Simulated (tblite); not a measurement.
Geometry relaxation of C$_{7}$H$_{9}$F$_{3}$OS (part 1 of 4)

- system: C$_{7}$H$_{9}$F$_{3}$OS
- method: GFN2-xTB geometry optimisation, gas phase (tblite 0.8.0)

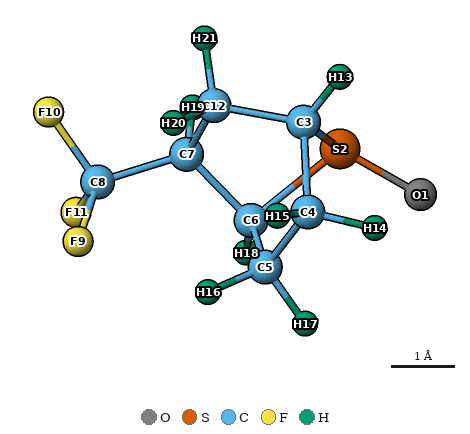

Fig. 1: The structure as given in the input (ball-and-stick view, seen at a tilt; atoms are numbered from 1 in the order of the input).

Input
```
{"job": {"kind": "relax", "xc": "GFN2-xTB", "basis": "xTB"}, "charge": 0, "multiplicity": 1}
O     -1.712900    -0.312400    -2.478900
S     -0.633700    -0.807600    -1.590900
C     -1.174200    -1.160100     0.114700
C     -1.780700     0.232300     0.356500
C     -0.752600     1.242300    -0.095300
C      0.322900     0.571700    -0.863200
C      1.106500    -0.293800     0.080500
C      2.126400     0.392000     0.925800
F      1.637200     1.365600     1.756100
F      2.759500    -0.577200     1.686000
F      3.102900     0.957000     0.121700
C      0.109000    -1.164000     0.846400
H     -1.842800    -1.986800     0.236800
H     -2.661700     0.295700    -0.300600
H     -2.045000     0.357300     1.433500
H     -0.416400     1.787300     0.815300
H     -1.253900     2.025100    -0.730600
H      0.889300     1.112200    -1.587700
H      1.667300    -1.033500    -0.552500
H      0.024700    -0.793900     1.893100
H      0.519300    -2.192300     0.878000
```

The first line tells a small driver script what to run in tblite; the rest is the geometry in Å.

Run on 2 CPU threads, shared host.

Command:
```bash
OMP_NUM_THREADS=2 python <driver script> task.json out
```

What the program printed
```
step      E/eV     max force
  0   -1117.98838    3.274
  1   -1118.43708    1.619
  2   -1118.54460    0.577
  3   -1118.60907    0.497
  4   -1118.64433    0.556
  5   -1118.67036    0.449
  6   -1118.68572    0.265
  7   -1118.69459    0.203
  8   -1118.69934    0.129
  9   -1118.70184    0.094
 10   -1118.70358    0.086
 11   -1118.70524    0.087
 12   -1118.70650    0.074
 13   -1118.70731    0.054
 14   -1118.70793    0.055
 15   -1118.70866    0.073
 16   -1118.70955    0.085
 17   -1118.71038    0.062
 18   -1118.71109    0.060
 19   -1118.71190    0.078
 20   -1118.71328    0.142
 21   -1118.71559    0.200
 22   -1118.71867    0.206
 23   -1118.72163    0.141
 24   -1118.72408    0.108
 25   -1118.72619    0.112
 26   -1118.72866    0.142
 27   -1118.73150    0.119
 28   -1118.73411    0.127
 29   -1118.73642    0.097
 30   -1118.73870    0.120
 31   -1118.74101    0.117
 32   -1118.74281    0.143
 33   -1118.74380    0.141
 34   -1118.74547    0.118
 35   -1118.74719    0.088
 36   -1118.74890    0.110
 37   -1118.75078    0.103
 38   -1118.75222    0.089
 39   -1118.75330    0.082
 40   -1118.75430    0.076
 41   -1118.75532    0.065
 42   -1118.75614    0.054
 43   -1118.75675    0.053
 44   -1118.75727    0.063
 45   -1118.75781    0.083
 46   -1118.75846    0.085
 47   -1118.75919    0.064
 48   -1118.76001    0.046
 49   -1118.76028    0.045
 50   -1118.76072    0.033
 51   -1118.76094    0.032
 52   -1118.76117    0.034
 53   -1118.76139    0.033
 54   -1118.76171    0.034
 55   -1118.76208    0.042
 56   -1118.76248    0.044
 57   -1118.76281    0.038
 58   -1118.76305    0.035
 59   -1118.76324    0.027
 60   -1118.76342    0.032
 61   -1118.76362    0.035
 62   -1118.76378    0.026
 63   -1118.76387    0.017
 64   -1118.76392    0.017
 65   -1118.76395    0.014
 66   -1118.76399    0.016
 67   -1118.76404    0.017
 68   -1118.76408    0.015
 69   -1118.76412    0.016
 70   -1118.76415    0.014
 71   -1118.76419    0.014
 72   -1118.76423    0.016
 73   -1118.76427    0.015
 74   -1118.76431    0.017
 75   -1118.76436    0.020
 76   -1118.76444    0.028
 77   -1118.76452    0.025
 78   -1118.76458    0.022
 79   -1118.76464    0.026
 80   -1118.76472    0.023
 81   -1118.76480    0.026
 82   -1118.76487    0.021
 83   -1118.76492    0.013
 84   -1118.76495    0.014
 85   -1118.76498    0.010
 86   -1118.76500    0.010
 87   -1118.76502    0.006
```

Trajectory as extended XYZ (Å, eV, eV/Å), 39 of the 88 frames kept, from step=0 to step=87
```
21
Properties=species:S:1:pos:R:3:forces:R:3 step=0 energy=-1117.98838
O    -1.7129   -0.3124   -2.4789    0.5600  -0.2000   1.2280
S    -0.6337   -0.8076   -1.5909   -0.0430  -1.2720  -3.0170
C    -1.1742   -1.1601    0.1147   -0.6710   2.3640  -0.2190
C    -1.7807    0.2323    0.3565   -1.2040  -0.9500   0.5260
C    -0.7526    1.2423   -0.0953   -0.9270   2.8790   0.5870
C     0.3229    0.5717   -0.8632   -0.6440  -0.7900   0.6900
C     1.1065   -0.2938    0.0805    0.6510  -1.1840  -1.1200
C     2.1264    0.3920    0.9258    1.1120   0.1090   0.3490
F     1.6372    1.3656    1.7561    0.8700  -1.1010  -0.7220
F     2.7595   -0.5772    1.6860   -0.3860   1.3760  -0.3510
F     3.1029    0.9570    0.1217   -0.9670  -0.3590   1.1780
C     0.1090   -1.1640    0.8464    1.2280  -1.0860   1.4910
H    -1.8428   -1.9868    0.2368   -0.1510  -0.3070   0.0200
H    -2.6617    0.2957   -0.3006   -0.0290   0.1210   0.5170
H    -2.0450    0.3573    1.4335   -0.1060   0.0160  -0.8020
H    -0.4164    1.7873    0.8153    0.2230  -0.1540  -0.6620
H    -1.2539    2.0251   -0.7306    0.4060  -0.6320   0.4210
H     0.8893    1.1122   -1.5877    0.2280   0.4300  -0.2630
H     1.6673   -1.0335   -0.5525    0.1410   0.6950   0.3340
H     0.0247   -0.7939    1.8931   -0.1760  -0.3140  -0.4950
H     0.5193   -2.1923    0.8780   -0.1170   0.3610   0.3120
21
Properties=species:S:1:pos:R:3:forces:R:3 step=2 energy=-1118.54460
O    -1.7146   -0.3107   -2.4575    0.0220  -0.1220   0.3010
S    -0.6187   -0.8480   -1.6555   -0.0670  -0.1890  -0.5020
C    -1.1838   -1.1138    0.1103    0.2920  -0.1000  -0.1350
C    -1.8072    0.2240    0.3656   -0.0350   0.4070  -0.1890
C    -0.7765    1.2927   -0.0812   -0.1940  -0.3380   0.0370
C     0.3036    0.5569   -0.8516   -0.1830  -0.1720  -0.0540
C     1.1208   -0.3205    0.0640   -0.0770  -0.0350   0.1000
C     2.1468    0.3874    0.9261   -0.2270  -0.3400  -0.2930
F     1.6610    1.3371    1.7388    0.2250  -0.2360  -0.0550
F     2.7537   -0.5409    1.6820    0.2810   0.2690   0.3430
F     3.0824    0.9515    0.1526    0.1560   0.2050   0.1930
C     0.1326   -1.1835    0.8707   -0.0500   0.0200  -0.2220
H    -1.8412   -1.9863    0.2359    0.2550   0.4000  -0.0730
H    -2.6684    0.2997   -0.2862   -0.4680   0.1220   0.1860
H    -2.0518    0.3576    1.4153   -0.3430   0.0140   0.0120
H    -0.4066    1.7897    0.8037    0.3180   0.3000   0.0400
H    -1.2483    2.0171   -0.7251   -0.1650   0.2920  -0.1680
H     0.8906    1.1201   -1.5876   -0.2350  -0.0250   0.3500
H     1.6782   -1.0196   -0.5497    0.5120  -0.0190  -0.2650
H     0.0202   -0.8018    1.8849   -0.0440  -0.1060   0.0810
H     0.5183   -2.1917    0.8893    0.0260  -0.3480   0.3130
21
Properties=species:S:1:pos:R:3:forces:R:3 step=5 energy=-1118.67036
O    -1.7295   -0.3176   -2.4393   -0.1130  -0.1240  -0.0740
S    -0.6119   -0.8718   -1.6914   -0.1910   0.2520   0.3190
C    -1.1653   -1.1017    0.0919   -0.0600   0.0670  -0.0530
C    -1.8203    0.2410    0.3556   -0.0500  -0.1160   0.0060
C    -0.7922    1.2948   -0.0804    0.1020   0.0670  -0.1260
C     0.2838    0.5353   -0.8525    0.0590  -0.0330   0.0660
C     1.1255   -0.3407    0.0558    0.2010  -0.0740  -0.0200
C     2.1464    0.3663    0.9131    0.2510   0.1250   0.1980
F     1.6779    1.3125    1.7321   -0.2290   0.0550   0.0620
F     2.7787   -0.5126    1.7098    0.1280  -0.0670   0.0130
F     3.0911    0.9659    0.1726    0.0560  -0.0220  -0.0810
C     0.1384   -1.1961    0.8647    0.0700  -0.0970  -0.0110
H    -1.8218   -1.9544    0.2292   -0.0620  -0.0290  -0.0480
H    -2.7132    0.3126   -0.2648   -0.0900   0.0430   0.0950
H    -2.0855    0.3580    1.4079   -0.1110  -0.0420  -0.0820
H    -0.3789    1.8118    0.7925    0.0120  -0.0280  -0.2600
H    -1.2570    2.0353   -0.7326    0.0460  -0.0060   0.0380
H     0.8696    1.1227   -1.5557   -0.0350   0.0880   0.0590
H     1.7235   -1.0124   -0.5698    0.1120   0.0320  -0.0900
H     0.0156   -0.8149    1.8847    0.0120  -0.0510  -0.1180
H     0.5161   -2.2170    0.9214   -0.1080  -0.0400   0.1060
21
Properties=species:S:1:pos:R:3:forces:R:3 step=7 energy=-1118.69459
O    -1.7411   -0.3269   -2.4391   -0.0960  -0.0300   0.0010
S    -0.6213   -0.8632   -1.6811   -0.0270  -0.0370  -0.0300
C    -1.1630   -1.0975    0.0849   -0.1320   0.0490   0.1460
C    -1.8253    0.2412    0.3523   -0.0440   0.0370   0.0520
C    -0.7908    1.2954   -0.0877   -0.0700  -0.0110   0.0260
C     0.2834    0.5286   -0.8494    0.1000   0.0880   0.0960
C     1.1379   -0.3494    0.0534    0.1330   0.0060   0.0700
C     2.1583    0.3668    0.9200    0.0760   0.0230   0.0580
F     1.6686    1.3096    1.7345   -0.0880  -0.0330  -0.0160
F     2.7949   -0.5097    1.7196    0.0590   0.0530  -0.0640
F     3.0986    0.9697    0.1726   -0.0250  -0.0410   0.0580
C     0.1426   -1.2039    0.8601    0.0610   0.0060  -0.0270
H    -1.8199   -1.9466    0.2241   -0.1110  -0.1180  -0.0470
H    -2.7316    0.3188   -0.2536    0.0710  -0.0010   0.0380
H    -2.1019    0.3557    1.4023    0.0010  -0.0250  -0.0380
H    -0.3701    1.8171    0.7747   -0.0090  -0.0140  -0.1110
H    -1.2571    2.0409   -0.7335    0.0700  -0.0620  -0.0270
H     0.8614    1.1283   -1.5426    0.0720   0.0960  -0.0680
H     1.7434   -1.0089   -0.5813    0.0270   0.0360  -0.0160
H     0.0152   -0.8212    1.8781    0.0240   0.0090  -0.0950
H     0.5089   -2.2276    0.9365   -0.0910  -0.0320  -0.0070
21
Properties=species:S:1:pos:R:3:forces:R:3 step=9 energy=-1118.70184
O    -1.7490   -0.3317   -2.4386   -0.0340  -0.0020   0.0550
S    -0.6265   -0.8613   -1.6782    0.0160  -0.0600  -0.0450
C    -1.1683   -1.0955    0.0897   -0.0170  -0.0450   0.0300
C    -1.8281    0.2429    0.3539    0.0080   0.0170   0.0320
C    -0.7927    1.2939   -0.0893    0.0050  -0.0310   0.0180
C     0.2889    0.5309   -0.8444    0.0240   0.0260  -0.0230
C     1.1470   -0.3512    0.0555   -0.0400   0.0130  -0.0170
C     2.1646    0.3678    0.9248   -0.0530  -0.0420  -0.0280
F     1.6606    1.3075    1.7351   -0.0080  -0.0460  -0.0080
F     2.8039   -0.5070    1.7202    0.0720   0.0470   0.0140
F     3.1008    0.9697    0.1749    0.0120   0.0340   0.0620
C     0.1458   -1.2058    0.8567   -0.0360   0.0080  -0.0240
H    -1.8250   -1.9499    0.2201   -0.0440  -0.0270  -0.0210
H    -2.7340    0.3207   -0.2489    0.0240   0.0010  -0.0210
H    -2.1069    0.3540    1.4002    0.0020   0.0210   0.0740
H    -0.3680    1.8185    0.7644   -0.0030   0.0440   0.0340
H    -1.2537    2.0393   -0.7360    0.0260  -0.0480  -0.0760
H     0.8624    1.1348   -1.5417    0.0420   0.0360  -0.0070
H     1.7510   -1.0059   -0.5856    0.0270   0.0320   0.0100
H     0.0167   -0.8222    1.8716    0.0350   0.0420  -0.0090
H     0.5016   -2.2326    0.9403   -0.0600  -0.0210  -0.0500
21
Properties=species:S:1:pos:R:3:forces:R:3 step=11 energy=-1118.70524
O    -1.7550   -0.3343   -2.4343    0.0020  -0.0070   0.0460
S    -0.6283   -0.8640   -1.6795   -0.0120   0.0260   0.0470
C    -1.1723   -1.0968    0.0934    0.0270  -0.0230  -0.0750
C    -1.8292    0.2440    0.3571    0.0230  -0.0340   0.0100
C    -0.7929    1.2923   -0.0889    0.0590   0.0120  -0.0130
C     0.2928    0.5334   -0.8437   -0.0390  -0.0490  -0.0610
C     1.1492   -0.3518    0.0550   -0.0470  -0.0210  -0.0430
C     2.1650    0.3659    0.9259   -0.0130  -0.0070  -0.0060
F     1.6559    1.3031    1.7348   -0.0150  -0.0240   0.0230
F     2.8129   -0.5023    1.7210    0.0270   0.0050   0.0240
F     3.1021    0.9719    0.1805    0.0000   0.0540   0.0150
C     0.1452   -1.2066    0.8540   -0.0400  -0.0140   0.0030
H    -1.8306   -1.9535    0.2168    0.0060   0.0340   0.0000
H    -2.7331    0.3217   -0.2480    0.0050   0.0080  -0.0140
H    -2.1090    0.3547    1.4040    0.0130   0.0290   0.0480
H    -0.3675    1.8221    0.7614   -0.0180   0.0390   0.0390
H    -1.2501    2.0347   -0.7423    0.0020  -0.0480  -0.0530
H     0.8660    1.1405   -1.5417    0.0020  -0.0130   0.0410
H     1.7563   -1.0022   -0.5868    0.0160   0.0030   0.0030
H     0.0200   -0.8198    1.8676    0.0300   0.0310   0.0170
H     0.4938   -2.2360    0.9384   -0.0280   0.0000  -0.0520
21
Properties=species:S:1:pos:R:3:forces:R:3 step=14 energy=-1118.70793
O    -1.7611   -0.3368   -2.4267   -0.0170   0.0130   0.0050
S    -0.6306   -0.8645   -1.6772   -0.0060   0.0020  -0.0050
C    -1.1738   -1.0982    0.0912    0.0060   0.0370   0.0190
C    -1.8281    0.2434    0.3605    0.0120   0.0230  -0.0100
C    -0.7894    1.2916   -0.0893   -0.0140  -0.0020  -0.0010
C     0.2929    0.5310   -0.8467    0.0100  -0.0120   0.0420
C     1.1490   -0.3546    0.0521    0.0370  -0.0120   0.0170
C     2.1649    0.3643    0.9266    0.0010   0.0170   0.0100
F     1.6498    1.2966    1.7373   -0.0280  -0.0150   0.0300
F     2.8217   -0.4977    1.7229   -0.0340  -0.0120  -0.0210
F     3.1017    0.9791    0.1866   -0.0440   0.0320  -0.0070
C     0.1425   -1.2082    0.8518    0.0290   0.0020  -0.0020
H    -1.8346   -1.9529    0.2138    0.0140   0.0280   0.0020
H    -2.7312    0.3236   -0.2472    0.0160   0.0100   0.0210
H    -2.1085    0.3575    1.4093    0.0420   0.0010  -0.0360
H    -0.3690    1.8286    0.7610   -0.0190   0.0070  -0.0270
H    -1.2468    2.0257   -0.7525   -0.0070  -0.0280  -0.0130
H     0.8689    1.1433   -1.5378   -0.0080  -0.0360   0.0130
H     1.7625   -0.9998   -0.5883   -0.0050  -0.0340  -0.0100
H     0.0255   -0.8156    1.8651    0.0050  -0.0160  -0.0090
H     0.4848   -2.2395    0.9319    0.0060  -0.0060  -0.0200
21
Properties=species:S:1:pos:R:3:forces:R:3 step=16 energy=-1118.70955
O    -1.7658   -0.3368   -2.4211   -0.0180   0.0300  -0.0080
S    -0.6329   -0.8635   -1.6748    0.0070  -0.0360  -0.0560
C    -1.1731   -1.0958    0.0901    0.0050   0.0080   0.0740
C    -1.8253    0.2447    0.3613   -0.0010   0.0390  -0.0040
C    -0.7873    1.2912   -0.0902   -0.0300  -0.0120  -0.0060
C     0.2932    0.5272   -0.8455    0.0520   0.0390   0.0540
C     1.1514   -0.3578    0.0513    0.0230   0.0110   0.0230
C     2.1643    0.3652    0.9280   -0.0340  -0.0070  -0.0020
F     1.6431    1.2911    1.7427   -0.0200  -0.0190   0.0120
F     2.8232   -0.4969    1.7222   -0.0120  -0.0060  -0.0270
F     3.0967    0.9878    0.1893   -0.0440   0.0220   0.0110
C     0.1431   -1.2091    0.8504    0.0370   0.0010  -0.0100
H    -1.8350   -1.9487    0.2127   -0.0010   0.0000   0.0090
H    -2.7283    0.3259   -0.2450   -0.0120   0.0110   0.0130
H    -2.1030    0.3599    1.4097    0.0290  -0.0040  -0.0050
H    -0.3724    1.8338    0.7591    0.0010   0.0100  -0.0410
H    -1.2460    2.0168   -0.7606   -0.0070   0.0110  -0.0140
H     0.8697    1.1404   -1.5333    0.0150  -0.0160  -0.0310
H     1.7654   -1.0022   -0.5899   -0.0070  -0.0220   0.0070
H     0.0297   -0.8144    1.8635   -0.0020  -0.0430  -0.0100
H     0.4802   -2.2418    0.9250    0.0210  -0.0180   0.0110
21
Properties=species:S:1:pos:R:3:forces:R:3 step=18 energy=-1118.71109
O    -1.7715   -0.3350   -2.4155    0.0130   0.0280  -0.0070
S    -0.6352   -0.8638   -1.6751    0.0010  -0.0010  -0.0130
C    -1.1719   -1.0929    0.0925    0.0050  -0.0270   0.0090
C    -1.8225    0.2476    0.3622   -0.0060  -0.0030   0.0090
C    -0.7862    1.2907   -0.0920    0.0040   0.0120  -0.0300
C     0.2963    0.5252   -0.8418    0.0180   0.0240  -0.0300
C     1.1551   -0.3608    0.0514   -0.0250   0.0080  -0.0040
C     2.1619    0.3658    0.9297   -0.0290  -0.0160   0.0020
F     1.6344    1.2841    1.7493   -0.0210  -0.0200   0.0050
F     2.8244   -0.4964    1.7199    0.0220  -0.0050  -0.0130
F     3.0885    0.9986    0.1928   -0.0280   0.0190   0.0210
C     0.1458   -1.2106    0.8487    0.0010  -0.0230   0.0020
H    -1.8355   -1.9442    0.2124   -0.0070  -0.0170   0.0280
H    -2.7262    0.3290   -0.2418   -0.0330   0.0060   0.0080
H    -2.0956    0.3624    1.4103    0.0050   0.0070   0.0400
H    -0.3760    1.8402    0.7543    0.0160   0.0250  -0.0310
H    -1.2454    2.0081   -0.7702   -0.0040   0.0380  -0.0160
H     0.8718    1.1365   -1.5308    0.0340   0.0080  -0.0490
H     1.7680   -1.0059   -0.5910   -0.0030   0.0060   0.0250
H     0.0342   -0.8161    1.8613    0.0020  -0.0530   0.0170
H     0.4767   -2.2454    0.9184    0.0350  -0.0170   0.0290
```

Timing: the GFN2-xTB geometry optimisation behind this (21 atoms in its input) took 0.81 s on 2 threads of Intel Xeon Platinum 8488C, with a peak memory of 0.18 GiB. The machine was shared with other jobs.
